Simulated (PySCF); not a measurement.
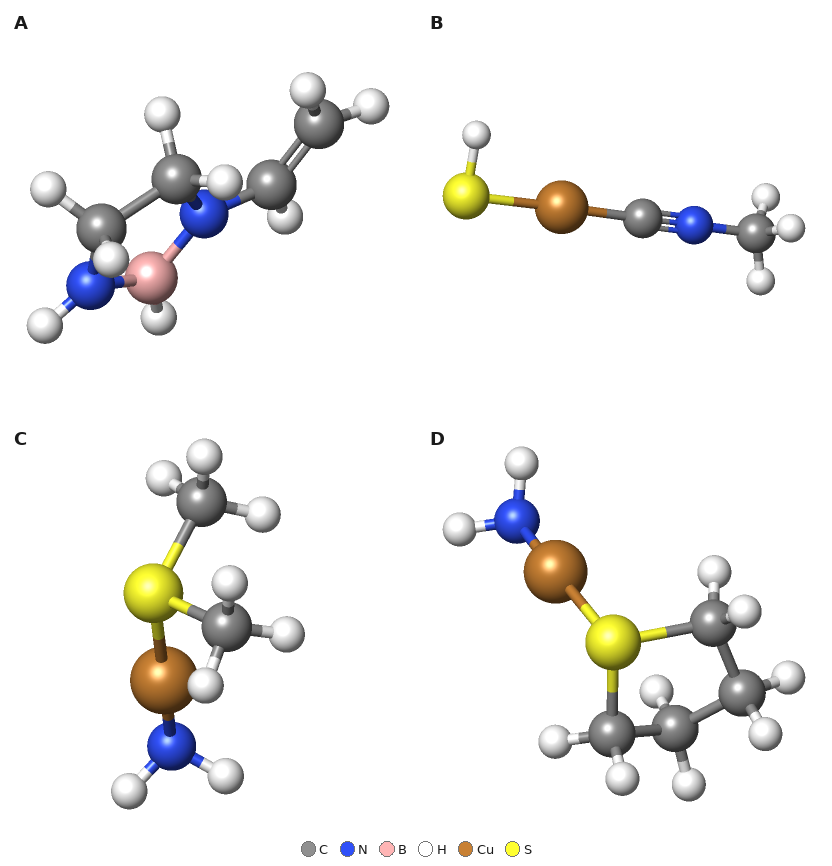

Simulated data, not a measurement (program: PySCF).

The species is neutral and a spin singlet.

Which panel belongs to which SMILES?
(1) C[N+]#[C-]->[Cu][SH]
(2) [NH2][Cu]<-[S]1CCCC1
(3) C[S](C)->[Cu][NH2]
(4) C=CN1BNCC1

A is (4), B is (1), C is (3), D is (2).

Time and hardware: 4 timed runs behind this (inputs of 9 to 17 atoms) needed 40 s to 2.7 min of wall time each, on one thread of Arm Neoverse V1 or Arm Neoverse V2. The hosts were shared, so the times are rough.
